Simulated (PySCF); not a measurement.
## Run report: CH8BrNSi2, geometry relaxation

CH8BrNSi2, SMILES [SiH3]NC[SiH2]Br, computed with PBE0-D3(BJ)/def2-SVP geometry optimisation, gas phase (PySCF 2.14.0).

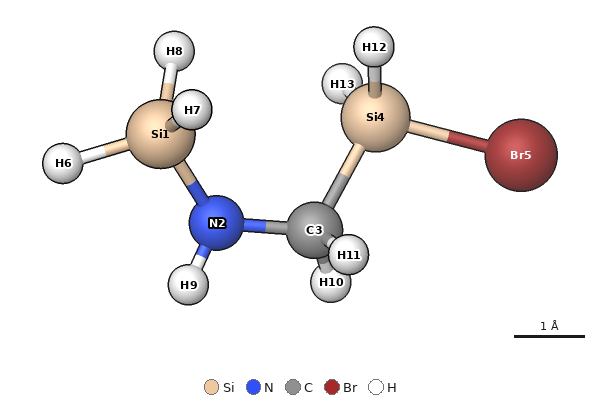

Fig. 1: The starting structure (ball-and-stick view, seen at a tilt; atoms are numbered from 1 in the order of the input).

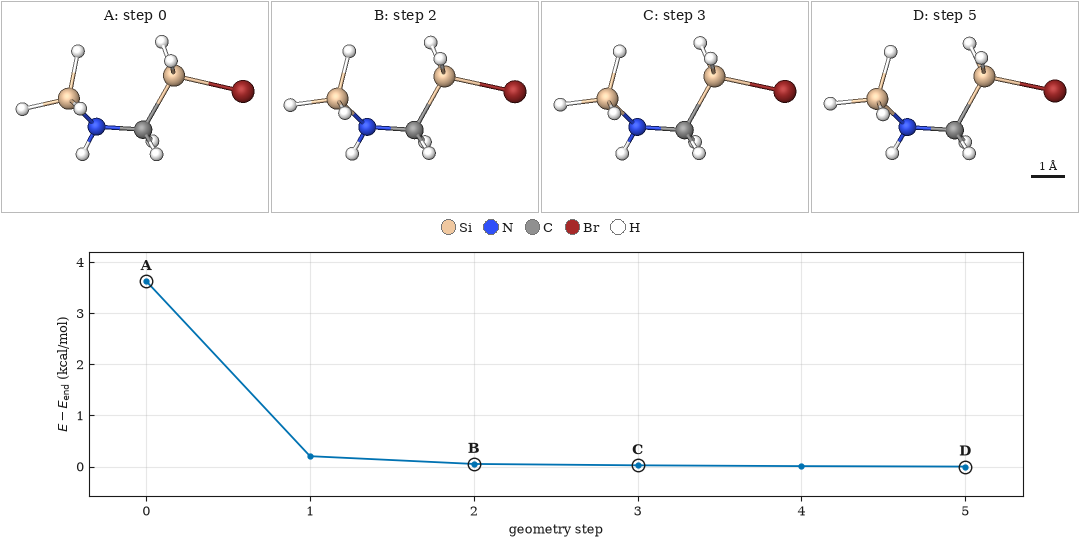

Fig. 2: Frames of the relaxation (ball-and-stick view, seen at a tilt) above the curves, on which the letters mark them (steps are counted from 0).

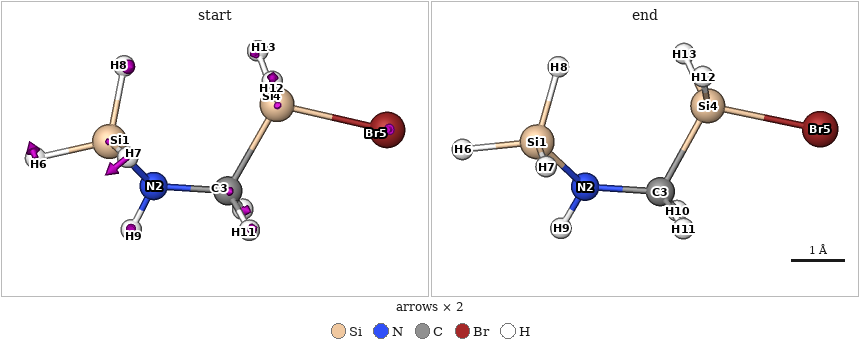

Fig. 3: Before (left) and after (right) the relaxation, at one scale (ball-and-stick view, seen at a tilt). The pink arrows give the displacements, magnified 2 times. The energy falls by 3.63 kcal/mol in 5 geometry steps. The largest force component goes from 0.91 to 0.022 eV/Å. The atom that moves furthest after the best rigid fit is H7 (0.29 Å). By element the largest moves are H 0.29 Å, Br 0.13 Å, C 0.08 Å, Si 0.06 Å, N 0.04 Å. Among the contacts that change: Si4–Br5 2.189 → 2.234 Å, Si1–N2 1.695 → 1.736 Å, Si1–H7 1.462 → 1.501 Å, C3–Si4 1.930 → 1.892 Å. Among the angles that change: Si4–C3–H10 107.2° → 103.8°, H12–Si4–H13 113.5° → 110.3°, N2–C3–H11 111.6° → 114.4°. (Atoms are counted from 1 in the order of the input.)

The input that produced these results follows, with the program's output.

The input:
```
{"job": {"xc": "PBE0", "basis": "def2-SVP", "d3": "d3bj", "grid": 1, "shake": 0.01, "kind": "geom"}, "charge": 0, "multiplicity": 1}
Si    -1.810630     0.427730     0.335380
N     -0.860520    -0.599550    -0.620800
C      0.517500    -0.901580    -0.390350
Si     1.611500     0.610880     0.101130
Br     3.640400    -0.191400     0.278700
H     -3.164780     0.305530    -0.246110
H     -1.828750     0.146340     1.770150
H     -1.268080     1.807880     0.148100
H     -1.334140    -1.382230    -1.003650
H      0.958230    -1.339630    -1.285670
H      0.640740    -1.672040     0.409350
H      1.279070     1.133500     1.434710
H      1.625260     1.637670    -0.941250
```

The first line tells a small driver script what to run in PySCF; the rest is the geometry in Å.

Launch command:
```bash
OMP_NUM_THREADS=1 python <driver script> task.json out
```

Log:
```
step   0  E = -3249.64030619  max force = 0.017737
step   1  E = -3249.64576611  max force = 0.004077
step   2  E = -3249.64600848  max force = 0.001004
step   3  E = -3249.64605115  max force = 0.000993
step   4  E = -3249.64607619  max force = 0.000868
step   5  E = -3249.64608985  max force = 0.000436
optimisation converged
```

Trajectory as extended XYZ (Å, eV, eV/Å), 6 frames, from step=0 to step=5:
```
13
Properties=species:S:1:pos:R:3:forces:R:3 step=0 energy=-88427.21680
Si   -1.8106    0.4277    0.3354   -0.4057   0.8535  -0.3280
N    -0.8605   -0.5996   -0.6208    0.5600   0.0636  -0.2529
C     0.5175   -0.9016   -0.3903    0.4686   0.2481   0.8765
Si    1.6115    0.6109    0.1011   -0.6228  -0.9121  -0.2328
Br    3.6404   -0.1914    0.2787    0.7785  -0.2922   0.0118
H    -3.1648    0.3055   -0.2461   -0.3195   0.0858   0.0528
H    -1.8288    0.1463    1.7701   -0.0620  -0.1358   0.7371
H    -1.2681    1.8079    0.1481   -0.0419   0.1434   0.1524
H    -1.3341   -1.3822   -1.0036   -0.6706  -0.8265  -0.5316
H     0.9582   -1.3396   -1.2857    0.3773  -0.0733  -0.4006
H     0.6407   -1.6720    0.4093    0.2551   0.1972  -0.0670
H     1.2791    1.1335    1.4347   -0.2309   0.2348   0.2516
H     1.6253    1.6377   -0.9413   -0.0859   0.4133  -0.2695
13
Properties=species:S:1:pos:R:3:forces:R:3 step=1 energy=-88427.36537
Si   -1.8295    0.4311    0.4126   -0.0782   0.0446   0.2097
N    -0.8666   -0.6494   -0.5439   -0.0374  -0.1321  -0.0494
C     0.5393   -0.9286   -0.3305    0.1134   0.0985  -0.1483
Si    1.6426    0.6016   -0.0772   -0.0928  -0.1150   0.0434
Br    3.7391   -0.1769    0.0290   -0.0918   0.0377  -0.0267
H    -3.2213    0.3842   -0.1265    0.0505  -0.0144  -0.0312
H    -1.8789    0.1029    1.8817   -0.0033  -0.0024  -0.0592
H    -1.2810    1.8208    0.3214    0.0222  -0.0234  -0.0575
H    -1.3739   -1.4466   -0.9260    0.1125   0.1432   0.0303
H     0.9698   -1.4308   -1.2187   -0.0433   0.0219   0.0671
H     0.7450   -1.6061    0.5259    0.0128   0.0159  -0.0004
H     1.3369    1.2764    1.2147    0.0518   0.0170   0.0352
H     1.5630    1.5982   -1.1835   -0.0163  -0.0916  -0.0130
13
Properties=species:S:1:pos:R:3:forces:R:3 step=2 energy=-88427.37196
Si   -1.8272    0.4320    0.4263   -0.0261   0.0201   0.0516
N    -0.8635   -0.6476   -0.5322   -0.0159  -0.0450   0.0375
C     0.5420   -0.9278   -0.3270    0.0226   0.0256  -0.0480
Si    1.6320    0.5975   -0.0731   -0.0092   0.0152   0.0197
Br    3.7291   -0.1690   -0.0138   -0.0003   0.0083   0.0016
H    -3.2075    0.3878   -0.1368    0.0019  -0.0003  -0.0088
H    -1.8930    0.1036    1.8913   -0.0005  -0.0042  -0.0134
H    -1.2644    1.8147    0.3248    0.0109  -0.0027  -0.0097
H    -1.3671   -1.4371   -0.9250    0.0127   0.0211  -0.0192
H     0.9656   -1.4232   -1.2193    0.0076   0.0004   0.0114
H     0.7569   -1.6086    0.5241   -0.0169  -0.0188   0.0012
H     1.3572    1.2754    1.2261    0.0285  -0.0075  -0.0014
H     1.5246    1.5793   -1.1863   -0.0153  -0.0123  -0.0224
13
Properties=species:S:1:pos:R:3:forces:R:3 step=3 energy=-88427.37313
Si   -1.8290    0.4301    0.4379    0.0112   0.0003  -0.0254
N    -0.8639   -0.6484   -0.5222   -0.0048  -0.0075   0.0510
C     0.5429   -0.9282   -0.3241   -0.0112   0.0019   0.0115
Si    1.6308    0.5984   -0.0769    0.0002   0.0239  -0.0094
Br    3.7309   -0.1591   -0.0395    0.0153  -0.0025   0.0043
H    -3.2029    0.3962   -0.1413   -0.0045   0.0037   0.0048
H    -1.9089    0.0943    1.8990   -0.0021  -0.0031   0.0059
H    -1.2531    1.8079    0.3416    0.0014   0.0015   0.0097
H    -1.3667   -1.4313   -0.9269   -0.0044  -0.0070  -0.0258
H     0.9636   -1.4204   -1.2188    0.0090  -0.0029  -0.0087
H     0.7600   -1.6134    0.5234   -0.0101  -0.0056  -0.0077
H     1.3768    1.2804    1.2239    0.0095  -0.0054  -0.0034
H     1.5041    1.5702   -1.1971   -0.0095   0.0028  -0.0068
13
Properties=species:S:1:pos:R:3:forces:R:3 step=4 energy=-88427.37381
Si   -1.8296    0.4272    0.4494    0.0228  -0.0118  -0.0446
N    -0.8644   -0.6502   -0.5121   -0.0097   0.0065   0.0380
C     0.5432   -0.9294   -0.3202   -0.0125  -0.0056   0.0213
Si    1.6302    0.6004   -0.0853    0.0046   0.0102  -0.0178
Br    3.7340   -0.1488   -0.0636    0.0102  -0.0051   0.0011
H    -3.1982    0.4101   -0.1432   -0.0049   0.0039   0.0086
H    -1.9260    0.0792    1.9063   -0.0022  -0.0014   0.0105
H    -1.2397    1.8003    0.3693   -0.0026   0.0008   0.0126
H    -1.3668   -1.4256   -0.9313   -0.0034  -0.0053  -0.0178
H     0.9608   -1.4197   -1.2176    0.0026  -0.0028  -0.0091
H     0.7630   -1.6175    0.5242   -0.0004   0.0040  -0.0051
H     1.3935    1.2881    1.2151   -0.0024  -0.0001  -0.0020
H     1.4847    1.5626   -1.2121   -0.0021   0.0069   0.0042
13
Properties=species:S:1:pos:R:3:forces:R:3 step=5 energy=-88427.37418
Si   -1.8300    0.4239    0.4591    0.0139  -0.0111  -0.0224
N    -0.8652   -0.6511   -0.5043   -0.0087   0.0058   0.0166
C     0.5430   -0.9298   -0.3171   -0.0044  -0.0035   0.0052
Si    1.6307    0.6023   -0.0951    0.0048  -0.0034  -0.0090
Br    3.7364   -0.1438   -0.0833    0.0008  -0.0032  -0.0020
H    -3.1951    0.4230   -0.1418   -0.0021   0.0014   0.0054
H    -1.9399    0.0633    1.9123   -0.0008  -0.0004   0.0055
H    -1.2299    1.7935    0.3977   -0.0019   0.0007   0.0062
H    -1.3671   -1.4199   -0.9363    0.0009   0.0013  -0.0087
H     0.9573   -1.4201   -1.2163   -0.0033  -0.0033  -0.0022
H     0.7659   -1.6183    0.5259    0.0041   0.0071   0.0007
H     1.4056    1.2960    1.2040   -0.0056   0.0025  -0.0010
H     1.4729    1.5579   -1.2259    0.0023   0.0061   0.0056
```

Results in brief:

- outcome: converged
- total energy: −3249.646090 hartree
- dipole moment: 1.96 D
- point group: C1
- hardware: 1 CPU thread, shared host
- wall time: 63 s
- peak memory: 0.52 GiB

Hardware: one thread of Arm Neoverse V1. The machine was shared with other jobs.
